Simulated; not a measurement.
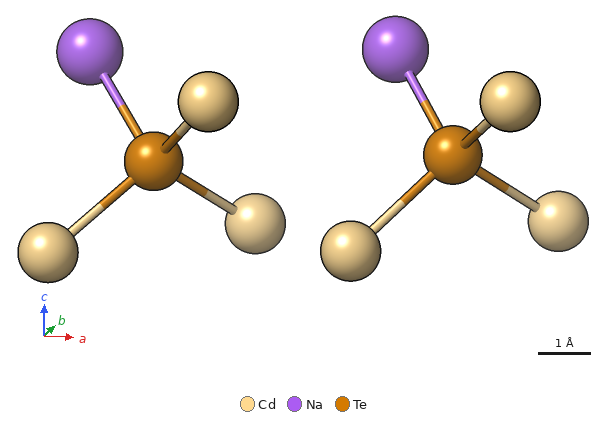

Two geometries of a defect cell of composition Cd31NaTe32, drawn at one scale. One is the start of a relaxation, the other its converged end. Style: ball-and-stick. Shown: the atoms within 4.2 Å of the atom that moves most (axes of the cell of the calculation (origin shifted)), slightly off an axis.

Level of theory: DFT, PBEsol, PAW, plane waves. (plane-wave cutoff 420 eV; k-point mesh 1 × 1 × 1; mesh shifted by (0.25, 0.25, 0.25); collinear spin; atoms relaxed in a fixed cell; force threshold 0.03 eV/Å; at most 80 steps)

Which of the two is the end point?

Answer. The left one is the relaxed one. After 4 geometry steps the energy has fallen by 0.424 eV per cell of the calculation. The largest force component goes from 0.62 to 0.026 eV/Å. The largest moves, 0.17 Å, are those of Te atoms. Largest moves by element: Te 0.17 Å, Cd 0.09 Å, Na 0.07 Å. The cell stays as it was. Near-neighbour distances that change, for instance: Na–Te 2.776 → 2.929 Å, Cd–Te 2.850 → 2.773 Å, Cd–Te 2.800 → 2.767 Å. Among the angles between lasting bonds that change: Cd–Te–Na 109.9° → 105.6°, Cd–Te–Cd 109.3° → 111.6°, Cd–Te–Na 110.3° → 108.3°.

Run time: the PBEsol relaxation behind this (64 atoms in its input) needed 19 s of wall time on one NVIDIA GB300 GPU, with 8 threads of Arm Neoverse V2. Command: `dft run in.yaml --threads 8 --pin off --max-ram 118750MiB --runs-dir r --events-out ev --progress --plain --backend cuda --devices 0,`. The host was shared, and the program was a development build.
